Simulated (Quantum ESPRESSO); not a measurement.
# Angle-resolved view of the (110) face of zinc-blende BN (18-atom slab), part 5 of 6

How far below the vacuum do the levels of the (110) face of zinc-blende BN (18-atom slab) lie, and where along the normal do they sit?

Quantum ESPRESSO 7.5; DFT, PBEsol, plane waves, ultrasoft GBRV pseudopotentials, scalar-relativistic.

So far: The structure; Relaxation; Self-consistent run; Planar potential and vacuum level; Projected DOS and spectra.

## (6) Bands by layer

The bands are solved at chosen points on the fixed potential, and their plane-wave coefficients give each state's share by layer.

The input, bands.in:

```
&control
  calculation = 'bands'
  prefix = 'pes'
  outdir = './tmp'
  pseudo_dir = './pp'
  verbosity = 'high'
/
&system
  ibrav = 0
  nat = 18
  ntyp = 2
  ecutwfc = 40.0
  ecutrho = 200.0
  occupations = 'smearing'
  nbnd = 50
  smearing = 'fd'
  degauss = 0.00147
/
&electrons
  conv_thr = 1.1e-07
  mixing_beta = 0.3
  electron_maxstep = 120
  mixing_mode = 'local-TF'
  diago_full_acc = .true.
/
ATOMIC_SPECIES
N 14.0070 n_pbesol_v1.2.uspp.F.UPF
B 10.8100 b_pbesol_v1.4.uspp.F.UPF
CELL_PARAMETERS angstrom
 2.556191030 0.000000000 0.000000000
 0.000000000 3.615001150 0.000000000
 0.000000000 0.000000000 24.524763950
ATOMIC_POSITIONS crystal
N 0.500000000 0.233975650 0.707589020
B 0.000000000 0.050227280 0.698932590
B 0.500000000 0.501847370 0.658088470
N 1.000000000 0.744371210 0.657111690
B 0.000000000 0.002179680 0.603456060
N 0.500000000 0.251076030 0.603866660
B 0.500000000 0.500000000 0.552114490
N 1.000000000 0.750000000 0.552114490
B 0.000000000 0.000000000 0.500000000
N 0.500000000 0.250000000 0.500000000
B 0.500000000 0.500000000 0.447885510
N 1.000000000 0.750000000 0.447885510
B 0.000000000 0.002179680 0.396543940
N 0.500000000 0.251076030 0.396133340
B 0.500000000 0.501847370 0.341911530
N 1.000000000 0.744371210 0.342888310
B 0.000000000 0.050227280 0.301067410
N 0.500000000 0.233975650 0.292410980
K_POINTS crystal
36
 0.50000000 0.00000000 0.00000000 1
 0.45000000 0.00000000 0.00000000 1
 0.40000000 0.00000000 0.00000000 1
 0.35000000 0.00000000 0.00000000 1
 0.30000000 0.00000000 0.00000000 1
 0.25000000 0.00000000 0.00000000 1
 ! [... 28 more points ...]
 0.50000000 0.12500000 0.00000000 1
 0.50000000 0.06250000 0.00000000 1
```

Command:

```
$ OMP_NUM_THREADS=1 mpirun -n 4 pw.x -nk 4 -in bands.in > bands.out
```

The program printed:

```text
[banner, memory and clock lines left out]
Program PWSCF v.7.5 starts

          URL

     Atomic positions and unit cell read from directory:
     ./tmp/pes.save/

     Message from routine setup:
     using ibrav=0 with symmetry is DISCOURAGED, use correct ibrav instead

     G-vector sticks info

     bravais-lattice index     =            0
     lattice parameter (alat)  =       4.8305  a.u.
     unit-cell volume          =    1529.3370 (a.u.)^3
     number of atoms/cell      =           18
     number of atomic types    =            2
     number of electrons       =        72.00
     number of Kohn-Sham states=           50
     kinetic-energy cutoff     =      40.0000  Ry
     charge density cutoff     =     200.0000  Ry
     Exchange-correlation= SLA  PW   PSX  PSC
                           (   1   4  10   8   0   0   0)

     celldm(1)=   4.830501  celldm(2)=   0.000000  celldm(3)=   0.000000
     celldm(4)=   0.000000  celldm(5)=   0.000000  celldm(6)=   0.000000

     crystal axes: (cart. coord. in units of alat)
               a(1) = (   1.000000   0.000000   0.000000 )
               a(2) = (   0.000000   1.414214   0.000000 )
               a(3) = (   0.000000   0.000000   9.594261 )

     reciprocal axes: (cart. coord. in units 2 pi/alat)
               b(1) = (  1.000000  0.000000  0.000000 )
               b(2) = (  0.000000  0.707107  0.000000 )
               b(3) = (  0.000000  0.000000  0.104229 )

     PseudoPot. # 1 for N  read from file:
     ./pp/n_pbesol_v1.2.uspp.F.UPF
     Pseudo is Ultrasoft + core correction, Zval =  5.0
     Generated by new atomic code, or converted to UPF format
     Using radial grid of  729 points,  4 beta functions with:
                l(1) =   0
                l(2) =   0
                l(3) =   1
                l(4) =   1
     Q(r) pseudized with  8 coefficients,  rinner =    0.900   0.900   0.900

     PseudoPot. # 2 for B  read from file:
     ./pp/b_pbesol_v1.4.uspp.F.UPF
     Pseudo is Ultrasoft + core correction, Zval =  3.0
     Generated by new atomic code, or converted to UPF format
     Using radial grid of  781 points,  4 beta functions with:
                l(1) =   0
                l(2) =   0
                l(3) =   1
                l(4) =   1
     Q(r) pseudized with  8 coefficients,  rinner =    1.100   1.100   1.100

     atomic species   valence    mass     pseudopotential
     N                 5.00    14.00700     N ( 1.00)
     B                 3.00    10.81000     B ( 1.00)

      4 Sym. Ops. (no inversion) found

                                    s                        frac. trans.

      isym =  1     identity

 cryst.   s( 1) = (     1          0          0      )
                  (     0          1          0      )
                  (     0          0          1      )

 cart.    s( 1) = (  1.0000000  0.0000000  0.0000000 )
                  (  0.0000000  1.0000000  0.0000000 )
                  (  0.0000000  0.0000000  1.0000000 )

      isym =  2     180 deg rotation - cart. axis [0,1,0]

 cryst.   s( 2) = (    -1          0          0      )
                  (     0          1          0      )
                  (     0          0         -1      )

 cart.    s( 2) = ( -1.0000000  0.0000000  0.0000000 )
                  (  0.0000000  1.0000000  0.0000000 )
                  (  0.0000000  0.0000000 -1.0000000 )

      isym =  3     inv. 180 deg rotation - cart. axis [0,0,1]

 cryst.   s( 3) = (     1          0          0      )
                  (     0          1          0      )
                  (     0          0         -1      )

 cart.    s( 3) = (  1.0000000  0.0000000  0.0000000 )
                  (  0.0000000  1.0000000  0.0000000 )
                  (  0.0000000  0.0000000 -1.0000000 )

      isym =  4     inv. 180 deg rotation - cart. axis [1,0,0]

 cryst.   s( 4) = (    -1          0          0      )
                  (     0          1          0      )
                  (     0          0          1      )

 cart.    s( 4) = ( -1.0000000  0.0000000  0.0000000 )
                  (  0.0000000  1.0000000  0.0000000 )
                  (  0.0000000  0.0000000  1.0000000 )

   Cartesian axes

     site n.     atom                  positions (alat units)
         1        N      tau(   1) = (   0.5000000   0.3308916   6.7887938  )
         2        B      tau(   2) = (   0.0000000   0.0710321   6.7057417  )
         3        B      tau(   3) = (   0.5000000   0.7097196   6.3138726  )
         4        N      tau(   4) = (   1.0000000   1.0527002   6.3045011  )
         5        B      tau(   5) = (   0.0000000   0.0030825   5.7897150  )
         6        N      tau(   6) = (   0.5000000   0.3550752   5.7936544  )
         7        B      tau(   7) = (   0.5000000   0.7071070   5.2971305  )
         8        N      tau(   8) = (   1.0000000   1.0606605   5.2971305  )
         9        B      tau(   9) = (   0.0000000   0.0000000   4.7971305  )
        10        N      tau(  10) = (   0.5000000   0.3535535   4.7971305  )
        11        B      tau(  11) = (   0.5000000   0.7071070   4.2971305  )
        12        N      tau(  12) = (   1.0000000   1.0606605   4.2971305  )
        13        B      tau(  13) = (   0.0000000   0.0030825   3.8045461  )
        14        N      tau(  14) = (   0.5000000   0.3550752   3.8006067  )
        15        B      tau(  15) = (   0.5000000   0.7097196   3.2803885  )
        16        N      tau(  16) = (   1.0000000   1.0527002   3.2897599  )
        17        B      tau(  17) = (   0.0000000   0.0710321   2.8885193  )
        18        N      tau(  18) = (   0.5000000   0.3308916   2.8054673  )

   Crystallographic axes

     site n.     atom                  positions (cryst. coord.)
         1        N      tau(   1) = (  0.5000000  0.2339757  0.7075890  )
         2        B      tau(   2) = (  0.0000000  0.0502273  0.6989326  )
         3        B      tau(   3) = (  0.5000000  0.5018474  0.6580885  )
         4        N      tau(   4) = (  1.0000000  0.7443712  0.6571117  )
         5        B      tau(   5) = (  0.0000000  0.0021797  0.6034561  )
         6        N      tau(   6) = (  0.5000000  0.2510760  0.6038667  )
         7        B      tau(   7) = (  0.5000000  0.5000000  0.5521145  )
         8        N      tau(   8) = (  1.0000000  0.7500000  0.5521145  )
         9        B      tau(   9) = (  0.0000000  0.0000000  0.5000000  )
        10        N      tau(  10) = (  0.5000000  0.2500000  0.5000000  )
        11        B      tau(  11) = (  0.5000000  0.5000000  0.4478855  )
        12        N      tau(  12) = (  1.0000000  0.7500000  0.4478855  )
        13        B      tau(  13) = (  0.0000000  0.0021797  0.3965439  )
[...]
k(    3) = (   0.4000000   0.0000000   0.0000000), wk =   0.0555556
        k(    4) = (   0.3500000   0.0000000   0.0000000), wk =   0.0555556
        k(    5) = (   0.3000000   0.0000000   0.0000000), wk =   0.0555556
        k(    6) = (   0.2500000   0.0000000   0.0000000), wk =   0.0555556
        k(    7) = (   0.2000000   0.0000000   0.0000000), wk =   0.0555556
        k(    8) = (   0.1500000   0.0000000   0.0000000), wk =   0.0555556
        k(    9) = (   0.1000000   0.0000000   0.0000000), wk =   0.0555556
        k(   10) = (   0.0500000   0.0000000   0.0000000), wk =   0.0555556
        k(   11) = (   0.0000000   0.0000000   0.0000000), wk =   0.0555556
        k(   12) = (   0.0000000   0.0441942   0.0000000), wk =   0.0555556
        k(   13) = (   0.0000000   0.0883883   0.0000000), wk =   0.0555556
        k(   14) = (   0.0000000   0.1325825   0.0000000), wk =   0.0555556
        k(   15) = (   0.0000000   0.1767766   0.0000000), wk =   0.0555556
        k(   16) = (   0.0000000   0.2209708   0.0000000), wk =   0.0555556
[...]
cryst. coord.
[...]
k(   29) = (   0.5000000   0.5000000   0.0000000), wk =   0.0555556
        k(   30) = (   0.5000000   0.4375000   0.0000000), wk =   0.0555556
        k(   31) = (   0.5000000   0.3750000   0.0000000), wk =   0.0555556
        k(   32) = (   0.5000000   0.3125000   0.0000000), wk =   0.0555556
        k(   33) = (   0.5000000   0.2500000   0.0000000), wk =   0.0555556
        k(   34) = (   0.5000000   0.1875000   0.0000000), wk =   0.0555556
        k(   35) = (   0.5000000   0.1250000   0.0000000), wk =   0.0555556
        k(   36) = (   0.5000000   0.0625000   0.0000000), wk =   0.0555556

     Dense  grid:    73019 G-vectors     FFT dimensions: (  24,  32, 216)

     Smooth grid:    52275 G-vectors     FFT dimensions: (  20,  27, 192)

     Dynamical RAM for                 wfc:       4.98 MB

     Dynamical RAM for     wfc (w. buffer):       4.98 MB

     Dynamical RAM for           str. fact:       2.23 MB

     Dynamical RAM for           local pot:       0.00 MB

     Dynamical RAM for          nlocal pot:      14.35 MB

     Dynamical RAM for                qrad:       0.65 MB

     Dynamical RAM for          rho,v,vnew:       7.14 MB

     Dynamical RAM for           G-vectors:       4.58 MB

     Dynamical RAM for          h,s,v(r/c):       0.46 MB

     Dynamical RAM for          <psi|beta>:       0.11 MB

     Dynamical RAM for                 psi:       9.97 MB

     Dynamical RAM for                hpsi:       9.97 MB

     Dynamical RAM for                spsi:       9.97 MB

     Dynamical RAM for      wfcinit/wfcrot:      10.03 MB

     Dynamical RAM for           addusdens:      15.32 MB

     The potential is recalculated from file :
     ./tmp/pes.save/charge-density

     negative rho (up, down):  4.661E-04 0.000E+00
     Starting wfcs are   72 randomized atomic wfcs

     Band Structure Calculation
     Davidson diagonalization with overlap

     Computing kpt #:     1  of     9 on this pool

     Computing kpt #:     2  of     9 on this pool

     Computing kpt #:     3  of     9 on this pool

     Computing kpt #:     4  of     9 on this pool

     Computing kpt #:     5  of     9 on this pool

     Computing kpt #:     6  of     9 on this pool

     Computing kpt #:     7  of     9 on this pool

     Computing kpt #:     8  of     9 on this pool

     Computing kpt #:     9  of     9 on this pool
     c_bands:  1 eigenvalues not converged

     ethr =  1.53E-10,  avg # of iterations = 68.8

     End of band structure calculation

          k = 0.5000 0.0000 0.0000 (  6522 PWs)   bands (ev):

   -15.0871 -14.9883 -14.7202 -14.5162 -14.1718 -13.8870 -13.5716 -12.9695
   -12.7710  -7.2331  -7.0179  -6.4930  -6.2409  -6.2268  -6.1452  -6.1081
    -6.1049  -5.9690  -4.4870  -4.4602  -4.1210  -4.0900  -3.8282  -3.7831
    -3.5882  -3.5617  -3.5525  -3.3007  -3.1458  -2.5044  -2.2501  -1.8925
    -1.3185  -1.2719   1.1774   1.2931   4.1457   4.2018   6.2482   6.7472
     7.7247   8.5525   9.6067  10.5249  10.7496  10.9040  11.6164  11.6598
    11.9622  12.0819

          k = 0.4500 0.0000 0.0000 (  6510 PWs)   bands (ev):

   -15.6473 -15.2043 -14.5695 -14.4237 -14.0615 -13.7537 -13.5642 -12.8668
   -12.8230  -7.1343  -7.0564  -6.6781  -6.5085  -6.4795  -6.2586  -5.6700
    -5.5409  -5.4745  -4.8299  -4.6797  -4.3950  -3.9827  -3.7322  -3.6944
    -3.5618  -3.5042  -3.4237  -3.2372  -3.1294  -2.5054  -2.2685  -1.8161
    -1.5911  -0.9621   1.1096   1.2278   4.3127   4.3519   6.3740   6.7473
     7.9006   8.4575   9.7646  10.3779  10.8184  10.9261  11.3770  11.6697
    12.1277  12.1681

          k = 0.4000 0.0000 0.0000 (  6508 PWs)   bands (ev):

   -16.2343 -15.7645 -15.0608 -14.1470 -13.8956 -13.5540 -13.3139 -12.8909
   -12.7507  -7.0066  -6.9735  -6.9055  -6.7363  -6.5356  -5.7993  -5.3783
    -5.1323  -5.0842  -4.7917  -4.7250  -4.6171  -4.1400  -4.0400  -3.9116
    -3.4331  -3.1955  -3.1790  -2.9818  -2.9239  -2.4985  -2.2945  -1.7949
[...]
11.6993  11.9822

          k = 0.3500 0.0000 0.0000 (  6498 PWs)   bands (ev):

[...]
11.4951  11.7632

          k = 0.3000 0.0000 0.0000 (  6530 PWs)   bands (ev):

[...]
11.4677  11.9507

          k = 0.2500 0.0000 0.0000 (  6556 PWs)   bands (ev):

[...]
11.2069  11.9520

          k = 0.2000 0.0000 0.0000 (  6544 PWs)   bands (ev):

[...]
11.1550  11.7578

          k = 0.1500 0.0000 0.0000 (  6518 PWs)   bands (ev):

[...]
10.9264  11.5598

          k = 0.1000 0.0000 0.0000 (  6515 PWs)   bands (ev):

[...]
10.6561  11.3219

          k = 0.0500 0.0000 0.0000 (  6505 PWs)   bands (ev):

[...]
10.7099  10.9263

          k = 0.0000 0.0000 0.0000 (  6501 PWs)   bands (ev):

[...]
10.7481  10.9504

          k = 0.0000 0.0442 0.0000 (  6517 PWs)   bands (ev):

[...]
10.7661  10.9335

          k = 0.0000 0.0884 0.0000 (  6508 PWs)   bands (ev):

[...]
10.8522  10.9178

          k = 0.0000 0.1326 0.0000 (  6506 PWs)   bands (ev):

[...]
11.0284  11.1535

          k = 0.0000 0.1768 0.0000 (  6506 PWs)   bands (ev):

[...]
11.3157  11.5243

          k = 0.0000 0.2210 0.0000 (  6514 PWs)   bands (ev):

[...]
11.5306  11.6562

[...]
k = 0.5000 0.3536 0.0000 (  6616 PWs)   bands (ev):

[...]
12.5575  12.5884

          k = 0.5000 0.3094 0.0000 (  6610 PWs)   bands (ev):

[...]
12.7285  12.7916

          k = 0.5000 0.2652 0.0000 (  6592 PWs)   bands (ev):

[...]
12.7840  12.8556

          k = 0.5000 0.2210 0.0000 (  6592 PWs)   bands (ev):

[...]
12.7291  12.8907

          k = 0.5000 0.1768 0.0000 (  6568 PWs)   bands (ev):

[...]
12.7264  12.8117

          k = 0.5000 0.1326 0.0000 (  6558 PWs)   bands (ev):

[...]
12.1543  12.5962

          k = 0.5000 0.0884 0.0000 (  6512 PWs)   bands (ev):

[...]
-1.2656  -1.2440   1.2340   1.3471   4.4357   4.4358   6.7658   7.0278
     8.0061   8.5523   9.5871  10.3937  11.1357  11.1653  11.6771  11.9252
    12.1008  12.2444

          k = 0.5000 0.0442 0.0000 (  6518 PWs)   bands (ev):

   -15.0688 -14.9703 -14.7026 -14.4995 -14.1560 -13.8726 -13.5586 -12.9591
   -12.7618  -7.2105  -7.0051  -6.5076  -6.5014  -6.4021  -6.3486  -6.2238
    -6.2084  -6.1362  -4.3297  -4.2876  -3.9888  -3.9209  -3.8846  -3.8283
    -3.6761  -3.5330  -3.5114  -3.2184  -3.0831  -2.4812  -2.2392  -1.8766
    -1.3046  -1.2640   1.1917   1.3070   4.2227   4.2617   6.3823   6.8143
     7.7938   8.5465   9.5887  10.4915  10.8511  11.0051  11.5842  11.7444
    12.0262  12.0982

     XML data file, pseudopotentials, collected wavefunctions

                                        0.00s GPU  (     621 calls)
```

Run time: 49 s. Hardware: 4 MPI ranks of Arm Neoverse V2, shared host.

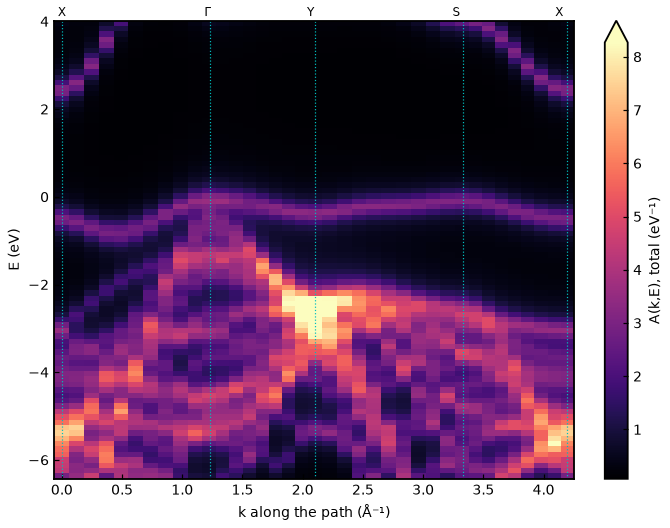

A(k,E), total over k along the path and E. Zero: valence-band maximum.

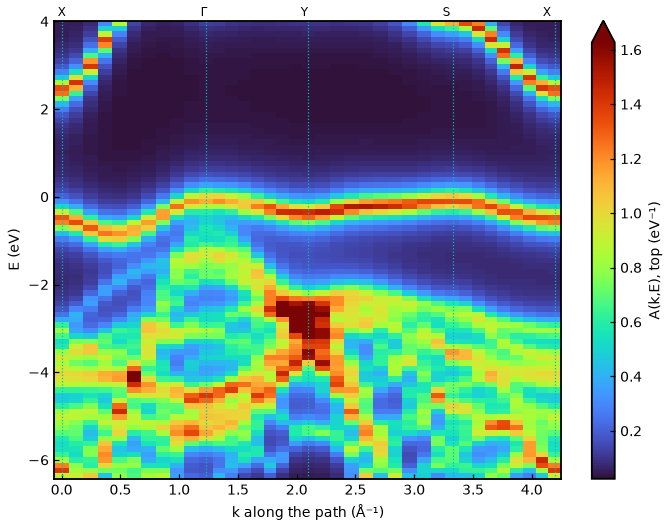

A(k,E), top over k along the path and E. Zero: valence-band maximum.

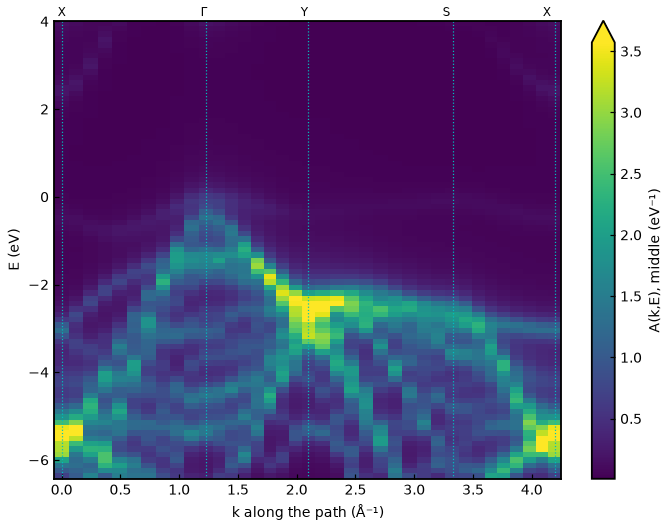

A(k,E), middle over k along the path and E. Zero: valence-band maximum.

(Continued in part 6 of 6.)

[Logs are printed without paths, hosts, clocks, repeated set-up lines and the standing remarks that a program may print on its own settings, such as how far it seeks lower states.]

[Hosts, paths, dates, database ids (printed as entryN), source tags and the programs' standing remarks are cut or masked in the printed files.]

[Maps of the electrostatic potential energy from the unnamed code leave out the sawtooth potential of an applied field or a dipole correction, so their vacuum need not be flat; work functions include it.]
